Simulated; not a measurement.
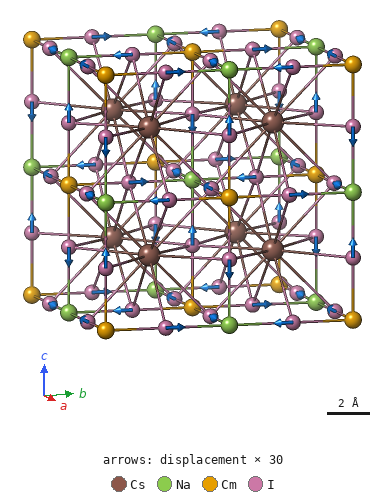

A relaxation of a crystal of Cs₂NaCmI₆ (built on the elpasolite type) (coarse preliminary run). The starting structure is drawn; blue arrows show the displacements, magnified 30 times.

Style: ball-and-stick. Shown: the conventional cell (4 times the calculation's cell), slightly off an axis. Lengths and directions refer to the drawn axes.

Case: volume 49.498 Å^3/atom.

All numbers below come from DFT PBE+U, scalar-relativistic, plane waves, PAW.

Input
```yaml
crystal:
  lattice:
    - [0.0, 6.2784402329, 6.2784402329]
    - [6.2784402329, 0.0, 6.2784402329]
    - [6.2784402329, 6.2784402329, 0.0]
  atoms:
    - { symbol: Cs, position: [0.25, 0.25, 0.25] }
    - { symbol: Cs, position: [0.75, 0.75, 0.75] }
    - { symbol: Na, position: [0.5, 0.5, 0.5] }
    - { symbol: Cm, position: [0.0, 0.0, 0.0], spin: 7.56 }
    - { symbol: I, position: [0.75679203, 0.24320797, 0.24320797] }
    - { symbol: I, position: [0.24320797, 0.75679203, 0.75679203] }
    - { symbol: I, position: [0.24320797, 0.75679203, 0.24320797] }
    - { symbol: I, position: [0.75679203, 0.24320797, 0.75679203] }
    - { symbol: I, position: [0.24320797, 0.24320797, 0.75679203] }
    - { symbol: I, position: [0.75679203, 0.75679203, 0.24320797] }
basis:
  ecutwfc: 420
  ecutrho_ratio: 4
kpoints:
  mp_grid: { grid: [4, 4, 4] }
hamiltonian:
  xc: pbe
  hubbard:
    sites:
      - { species: Cm, l: f, u_eff: 4.0, starting_ns: start.occupation_matrices }
    ns_hold: { iters: 6 }
scf:
  occupations: { method: gaussian, width: 0.05 }
  lower_state_search: "off"
output:
  forces: true
  stress: true
  eigenvalues: true
  populations: true
magnetization:
  spin_polarized: true
relax:
  f_tol: 0.04
  max_steps: 40
```

> Describe the change and its energy.

The largest moves, 0.034 Å, are those of I5, I6, I7, I8, I9 and I10. I9 goes along +c. Cs and Cm and Na stay in place. The lattice vectors keep their values. Among the contacts that change: Cm4–I10 3.054 → 3.088 Å, Na3–I10 3.225 → 3.190 Å. The space group stays Fm-3m (No. 225). After 1 accepted move (2 points after the start) the energy has fallen by 2.7 meV per atom. The largest force component goes from 0.25 to 0.015 eV/Å. 1 step only repeated the SCF at the same geometry. The run may lie on a higher electronic state than the lowest, so the end point isn't shown to be the ground-state structure.

The PBE+U relaxation behind this (10 atoms in its input) took 71 s of wall time on 4 threads (processor not recorded). The program was a development build.
